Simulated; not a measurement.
Nudged elastic band, with input and output: SiH₅OF

SiH₅OF, computed with RKS PBE-D4/def2-TZVP.

It belongs to a series of runs on one base structure; here: band between the two ends. Figures and captions count atoms from 1; the log counts them from 0 in places.

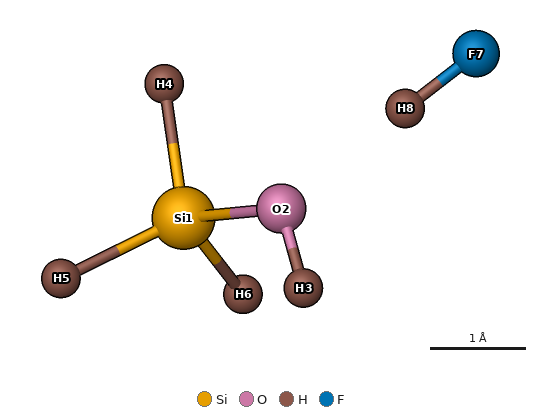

*The starting structure (ball-and-stick view, seen at a tilt; atoms are numbered from 1 in the order of the input).*

Bond lengths as drawn: F–H 0.96 Å, H–O 0.97 Å, H–Si 1.49 to 1.50 Å and O–Si 1.69 Å.

Summary

| quantity | value |
| --- | --- |
| outcome | converged |
| highest image above the start | 0.839 eV |
| highest image above the end | 1.062 eV |
| hardware | 4 threads of Arm Neoverse V1, 24 GiB of memory available, shared host |
| wall time | 72 s (CPU time 4.4 min) |
| peak memory | 0.2 GiB |

Remarks

Whether the highest image is a saddle point, and of what order, was not checked.

Input file
```yaml
crystal:
  periodic: [false, false, false]
  atoms:
    - { symbol: Si, position_ang: [-0.244612, 0.254121, -0.142139] }
    - { symbol: O, position_ang: [-0.022479, -0.22544, 1.461568] }
    - { symbol: H, position_ang: [-0.819318, -0.285466, 2.011846] }
    - { symbol: H, position_ang: [1.126085, 0.290574, -0.715896] }
    - { symbol: H, position_ang: [-0.885102, 1.604788, -0.180294] }
    - { symbol: H, position_ang: [-1.109191, -0.721456, -0.874386] }
    - { symbol: F, position_ang: [1.640355, -2.22635, 1.852398] }
    - { symbol: H, position_ang: [1.055162, -1.476372, 1.763803] }
basis:
  gaussian: { orbitals: def2-TZVP }
hamiltonian:
  xc: pbe
  dispersion: d4
neb:
  order_check: false
  images: 5
  f_tol: 0.05
  max_iterations: 60
  final_atoms:
    - { symbol: Si, position_ang: [0.40762, -0.03498117, -0.44489007] }
    - { symbol: O, position_ang: [-0.57747754, -0.42923852, 2.44383146] }
    - { symbol: H, position_ang: [-1.21952257, -1.15417644, 2.52114867] }
    - { symbol: H, position_ang: [1.06061755, 0.07523574, -1.78491957] }
    - { symbol: H, position_ang: [0.2388206, 1.31320526, 0.15902341] }
    - { symbol: H, position_ang: [-0.88422725, -0.76513868, -0.57494832] }
    - { symbol: F, position_ang: [1.42774672, -0.91804595, 0.47219936] }
    - { symbol: H, position_ang: [0.28732249, -0.87246124, 2.38545506] }
  initial_path:
    images:
      - { positions_ang: [[-0.244612, 0.254121, -0.142139], [-0.022479, -0.22544, 1.461568], [-0.819318, -0.285466, 2.011846], [1.126085, 0.290574, -0.715896], [-0.885102, 1.604788, -0.180294], [-1.109191, -0.721456, -0.874386], [1.640355, -2.22635, 1.852398], [1.055162, -1.476372, 1.763803]] }
      - { positions_ang: [[-0.16314744, 0.18484822, -0.08570164], [-0.01269358, -0.18368972, 1.65833469], [-0.84723635, -0.3236735, 2.13167793], [1.20900672, 0.21827766, -0.63164354], [-0.81760696, 1.4943625, -0.24323523], [-0.97165621, -0.84865024, -0.76326339], [1.42005651, -1.98299895, 1.4048288], [0.92417731, -1.34407696, 1.7059024]] }
      - { positions_ang: [[-0.08168289, 0.11557544, -0.02926429], [-0.00290816, -0.14193944, 1.85510137], [-0.87515469, -0.361881, 2.25150985], [1.29192843, 0.14598132, -0.54739108], [-0.75011192, 1.383937, -0.30617646], [-0.83412142, -0.97584448, -0.65214078], [1.19975803, -1.73964791, 0.95725959], [0.79319262, -1.21178192, 1.6480018]] }
      - { positions_ang: [[-0.00021833, 0.04630266, 0.02717307], [0.00687726, -0.10018916, 2.05186806], [-0.90307304, -0.4000885, 2.37134178], [1.37485015, 0.07368498, -0.46313863], [-0.68261688, 1.27351149, -0.36911769], [-0.69658663, -1.10303872, -0.54101817], [0.97945954, -1.49629686, 0.50969039], [0.66220793, -1.07948689, 1.59010119]] }
      - { positions_ang: [[0.13572778, 0.01920805, -0.13018131], [-0.18790767, -0.20987228, 2.18252253], [-1.00855622, -0.65145114, 2.42127741], [1.27010595, 0.0742019, -0.90373228], [-0.37547106, 1.28674275, -0.19307066], [-0.7591335, -0.99040537, -0.55232822], [1.1288886, -1.30354656, 0.49719338], [0.53724612, -1.01047834, 1.85521915]] }
      - { positions_ang: [[0.27167389, -0.00788656, -0.28753569], [-0.38269261, -0.3195554, 2.313177], [-1.11403939, -0.90281379, 2.47121304], [1.16536175, 0.07471882, -1.34432592], [-0.06832523, 1.29997401, -0.01702362], [-0.82168038, -0.87777203, -0.56363827], [1.27831766, -1.11079626, 0.48469637], [0.4122843, -0.94146979, 2.1203371]] }
      - { positions_ang: [[0.40762, -0.03498117, -0.44489007], [-0.57747754, -0.42923852, 2.44383146], [-1.21952257, -1.15417644, 2.52114867], [1.06061755, 0.07523574, -1.78491957], [0.2388206, 1.31320526, 0.15902341], [-0.88422725, -0.76513868, -0.57494832], [1.42774672, -0.91804595, 0.47219936], [0.28732249, -0.87246124, 2.38545506]] }
```

Launched with:
```bash
dft run input.yaml --threads 4 --pin off --max-ram 5120MiB --backend cpu --events-out ev --progress --plain --runs-dir out
```

Log
```
Engine: dft, aarch64-unknown-linux-gnu
Functional definition: PBE
  parameter kappa = 0.804
  parameter beta = 0.06672455060314922
  exchange = pbe_x(kappa = kappa, mu = beta*pi^2/3)
  correlation = pbe_c(beta = beta)
779 factors; their error is unknown
mean field evaluation 1: about -12710.8776 eV, gradient 6.6e1 eV
mean field evaluation 2: about -12686.4288 eV, gradient 1.3e2 eV
mean field evaluation 4: about -12717.3478 eV, gradient 1.1e1 eV
mean field evaluation 8: about -12717.5025 eV, gradient 2.5e-1 eV
mean field -12717.50256005 eV, -467.3595988492 hartree, gradient 4.0e-5 eV, S^2 0.000000; 0 other end points of the search recorded, 0 dependent functions left out
the calculation of the forces begins
reference -12717.50259558 eV, -467.3596001548 hartree; 18, 18 occupied and 111, 111 virtual orbitals, 779 factors
779 factors; their error is unknown
mean field evaluation 16: about -12710.8931 eV, gradient 6.6e1 eV
mean field evaluation 32: about -12717.7255 eV, gradient 2.0e-5 eV
mean field -12717.72549876 eV, -467.3677916955 hartree, gradient 2.0e-5 eV, S^2 0.000000; 0 other end points of the search recorded, 0 dependent functions left out
[... from here on the field's lines of each further geometry are left out, up to the last ...]
NEB iter   1: max|band force component| = 5.251e0 eV/Å  barrier→ = 2.0203 eV  barrier← = 2.2435 eV  Δτ_max = 0.1995 Å  (183 SCF iters)
NEB iter   2: max|band force component| = 1.716e0 eV/Å  barrier→ = 1.1113 eV  barrier← = 1.3345 eV  Δτ_max = 0.2000 Å  (153 SCF iters)
NEB iter   3: max|band force component| = 7.155e-1 eV/Å  barrier→ = 0.9780 eV  barrier← = 1.2012 eV  Δτ_max = 0.0785 Å  (146 SCF iters)
NEB iter   4: max|band force component| = 5.569e-1 eV/Å  barrier→ = 0.9455 eV  barrier← = 1.1687 eV  Δτ_max = 0.1247 Å  (147 SCF iters)
NEB iter   5: max|band force component| = 3.720e-1 eV/Å  barrier→ = 0.9091 eV  barrier← = 1.1323 eV  CI = image 3  Δτ_max = 0.0993 Å  (145 SCF iters)
NEB iter   6: max|band force component| = 2.354e-1 eV/Å  barrier→ = 0.8989 eV  barrier← = 1.1221 eV  CI = image 3  Δτ_max = 0.0538 Å  (146 SCF iters)
NEB iter   7: max|band force component| = 2.987e-1 eV/Å  barrier→ = 0.8823 eV  barrier← = 1.1055 eV  CI = image 3  Δτ_max = 0.0272 Å  (147 SCF iters)
NEB iter   8: max|band force component| = 2.953e-1 eV/Å  barrier→ = 0.8759 eV  barrier← = 1.0991 eV  CI = image 3  Δτ_max = 0.0545 Å  (147 SCF iters)
NEB iter   9: max|band force component| = 2.644e-1 eV/Å  barrier→ = 0.8618 eV  barrier← = 1.0850 eV  CI = image 3  Δτ_max = 0.1091 Å  (144 SCF iters)
NEB iter  10: max|band force component| = 1.468e-1 eV/Å  barrier→ = 0.8432 eV  barrier← = 1.0664 eV  CI = image 3  Δτ_max = 0.1081 Å  (144 SCF iters)
NEB iter  11: max|band force component| = 1.983e-1 eV/Å  barrier→ = 0.8421 eV  barrier← = 1.0653 eV  CI = image 3  Δτ_max = 0.0541 Å  (142 SCF iters)
NEB iter  12: max|band force component| = 2.043e-1 eV/Å  barrier→ = 0.8403 eV  barrier← = 1.0635 eV  CI = image 3  Δτ_max = 0.0556 Å  (149 SCF iters)
NEB iter  13: max|band force component| = 2.001e-1 eV/Å  barrier→ = 0.8394 eV  barrier← = 1.0626 eV  CI = image 3  Δτ_max = 0.0548 Å  (139 SCF iters)
NEB iter  14: max|band force component| = 1.701e-1 eV/Å  barrier→ = 0.8393 eV  barrier← = 1.0625 eV  CI = image 3  Δτ_max = 0.0550 Å  (149 SCF iters)
NEB iter  15: max|band force component| = 1.427e-1 eV/Å  barrier→ = 0.8393 eV  barrier← = 1.0625 eV  CI = image 3  Δτ_max = 0.1079 Å  (124 SCF iters)
NEB iter  16: max|band force component| = 1.787e-1 eV/Å  barrier→ = 0.8393 eV  barrier← = 1.0624 eV  CI = image 3  Δτ_max = 0.0538 Å  (129 SCF iters)
NEB iter  17: max|band force component| = 1.147e-1 eV/Å  barrier→ = 0.8392 eV  barrier← = 1.0624 eV  CI = image 3  Δτ_max = 0.0542 Å  (128 SCF iters)
NEB iter  18: max|band force component| = 7.243e-2 eV/Å  barrier→ = 0.8392 eV  barrier← = 1.0624 eV  CI = image 3  Δτ_max = 0.0541 Å  (131 SCF iters)
the calculation of the forces begins
reference -12717.69652270 eV, -467.3667268451 hartree; 18, 18 occupied and 111, 111 virtual orbitals, 779 factors
779 factors; their error is unknown
mean field -12716.65214866 eV, -467.3283468069 hartree, gradient 2.4e-5 eV, S^2 0.000000; 1 other end points of the search recorded, 0 dependent functions left out
the calculation of the forces begins
reference -12716.65218366 eV, -467.3283480932 hartree; 18, 18 occupied and 111, 111 virtual orbitals, 779 factors
NEB iter  19: max|band force component| = 4.999e-2 eV/Å  barrier→ = 0.8392 eV  barrier← = 1.0624 eV  CI = image 3  Δτ_max = 0.0000 Å  (257 SCF iters)
```

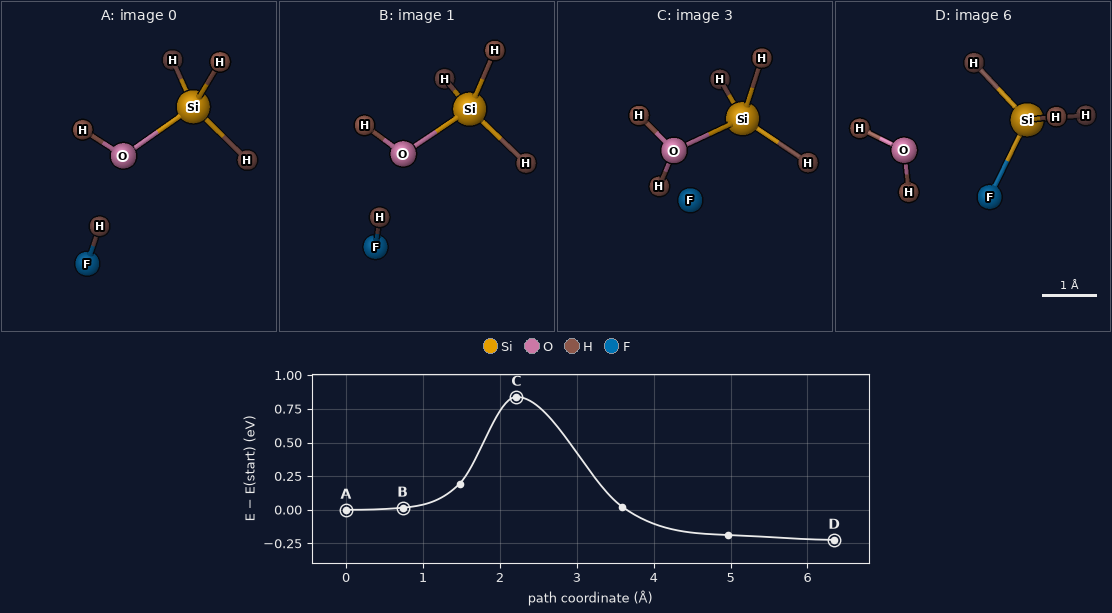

*Images of the last band (counted from 0; ball-and-stick, seen at a tilt) above the energy along the path; the line is a cubic interpolation that uses the forces.*

The highest image is number 3, 0.839 eV above the start and 1.062 eV above the end (the climbing image); the end lies 0.223 eV below the start. The path is 6.35 Å long. The band converged in 19 iterations.

```
Total energy: -12716.75370988 eV, -467.3320791127 hartree
Atom 0 at     0.083726    -0.128118    -0.008830 Å, force     0.000569    -0.000053     0.000432 eV/Å
Atom 1 at     0.061272    -0.112154     1.862713 Å, force     0.000086    -0.002398    -0.000070 eV/Å
Atom 2 at    -0.819662    -0.095992     2.275674 Å, force    -0.000203     0.001067    -0.000300 eV/Å
Atom 3 at     1.364736     0.340018    -0.598338 Å, force     0.000200    -0.000043    -0.000307 eV/Å
Atom 4 at    -0.788055     1.110890    -0.038231 Å, force    -0.000593     0.000234    -0.000156 eV/Å
Atom 5 at    -0.758600    -1.108412    -0.753479 Å, force    -0.000418     0.000191    -0.000085 eV/Å
Atom 6 at     1.045427    -1.695052     0.697484 Å, force     0.000363     0.000121    -0.000318 eV/Å
Atom 7 at     0.552056    -1.096782     1.739906 Å, force    -0.000003     0.000882     0.000804 eV/Å
Dipole moment:    -0.395934     0.119206     0.428529 e Å
this run last wrote the band of iteration 19 to [file]
```

The last band as extended XYZ (Å, eV, eV/Å)
```
8
Properties=species:S:1:pos:R:3:forces:R:3 image=0 energy=-12717.59289
Si   -0.2446    0.2541   -0.1421   -0.0050   0.0002   0.0017
O    -0.0225   -0.2254    1.4616   -0.0006  -0.0047  -0.0200
H    -0.8193   -0.2855    2.0118   -0.0011   0.0006   0.0061
H     1.1261    0.2906   -0.7159   -0.0081  -0.0005   0.0026
H    -0.8851    1.6048   -0.1803    0.0079  -0.0183   0.0000
H    -1.1092   -0.7215   -0.8744    0.0108   0.0156   0.0108
F     1.6404   -2.2264    1.8524   -0.0186   0.0278  -0.0016
H     1.0552   -1.4764    1.7638    0.0146  -0.0207   0.0004
8
Properties=species:S:1:pos:R:3:forces:R:3 image=1 energy=-12717.57737
Si   -0.1767    0.2172   -0.0667   -0.0084   0.0110  -0.0060
O     0.0053   -0.0886    1.5878    0.0007  -0.0034  -0.0111
H    -0.8076   -0.0979    2.1178    0.0034  -0.0069  -0.0064
H     1.2077    0.4088   -0.5704   -0.0076   0.0062  -0.0063
H    -0.9990    1.4511   -0.2487   -0.0057   0.0140  -0.0031
H    -0.8444   -0.9312   -0.7474   -0.0099   0.0129  -0.0076
F     1.4277   -2.2653    1.4427    0.0157  -0.0238   0.0363
H     0.9279   -1.4797    1.6619    0.0116  -0.0100   0.0044
8
Properties=species:S:1:pos:R:3:forces:R:3 image=2 energy=-12717.39920
Si   -0.0712    0.0925    0.0193   -0.1444   0.1961   0.0258
O    -0.0021   -0.0662    1.7288   -0.0453   0.0431  -0.1205
H    -0.8492   -0.0318    2.2007   -0.0126   0.0666  -0.0613
H     1.3069    0.3446   -0.4790   -0.0585  -0.0045   0.0945
H    -0.9158    1.2990   -0.1805   -0.1137   0.1712  -0.1243
H    -0.7254   -1.0610   -0.6665    0.0150   0.0430   0.0872
F     1.2215   -1.9840    0.9638    0.1527  -0.2635   0.2349
H     0.7761   -1.3787    1.5902    0.2068  -0.2520  -0.1363
8
Properties=species:S:1:pos:R:3:forces:R:3 image=3 energy=-12716.75367
Si    0.0837   -0.1281   -0.0088    0.0006  -0.0001   0.0004
O     0.0613   -0.1122    1.8627    0.0001  -0.0024  -0.0001
H    -0.8197   -0.0960    2.2757   -0.0002   0.0011  -0.0003
H     1.3647    0.3400   -0.5983    0.0002   0.0000  -0.0003
H    -0.7881    1.1109   -0.0382   -0.0006   0.0002  -0.0002
H    -0.7586   -1.1084   -0.7535   -0.0004   0.0002  -0.0001
F     1.0454   -1.6951    0.6975    0.0004   0.0001  -0.0003
H     0.5521   -1.0968    1.7399    0.0000   0.0009   0.0008
8
Properties=species:S:1:pos:R:3:forces:R:3 image=4 energy=-12717.56853
Si    0.2050   -0.2668   -0.4193    0.0391  -0.0832  -0.1827
O     0.0693   -0.0874    2.5672   -0.0024   0.0061   0.2988
H    -0.8913   -0.1990    2.4800   -0.0163   0.0111   0.1022
H     1.3786    0.4171   -1.0178    0.0039   0.0073  -0.1874
H    -0.6496    0.7550    0.2465    0.0588  -0.1484   0.1193
H    -0.6689   -1.0299   -1.3463    0.0404   0.0369  -0.2885
F     0.8563   -1.4720    0.4874   -0.0936   0.0769  -0.0680
H     0.4415   -0.9026    2.1791   -0.0299   0.0932   0.2063
8
Properties=species:S:1:pos:R:3:forces:R:3 image=5 energy=-12717.77951
Si    0.3422   -0.1459   -0.6342   -0.0080   0.0184  -0.0098
O    -0.3444   -0.2388    2.8410   -0.0118  -0.0011   0.0089
H    -1.0644   -0.8667    3.0131   -0.0001  -0.0134   0.0162
H     1.4018    0.2734   -1.5952    0.0008  -0.0070  -0.0138
H    -0.2063    1.0167    0.1130    0.0126   0.0034  -0.0108
H    -0.7383   -0.9003   -1.3325    0.0003   0.0002   0.0010
F     1.0383   -1.1679    0.4303    0.0109  -0.0033   0.0051
H     0.3120   -0.7562    2.3414   -0.0047   0.0028   0.0032
8
Properties=species:S:1:pos:R:3:forces:R:3 image=6 energy=-12717.81607
Si    0.4076   -0.0350   -0.4449    0.0022   0.0048  -0.0058
O    -0.5775   -0.4292    2.4438   -0.0034   0.0039  -0.0002
H    -1.2195   -1.1542    2.5211    0.0110  -0.0014  -0.0036
H     1.0606    0.0752   -1.7849   -0.0055  -0.0017   0.0068
H     0.2388    1.3132    0.1590   -0.0003  -0.0042  -0.0017
H    -0.8842   -0.7651   -0.5749    0.0017   0.0031   0.0030
F     1.4277   -0.9180    0.4722    0.0026  -0.0027   0.0015
H     0.2873   -0.8725    2.3855   -0.0083  -0.0017   0.0001
```
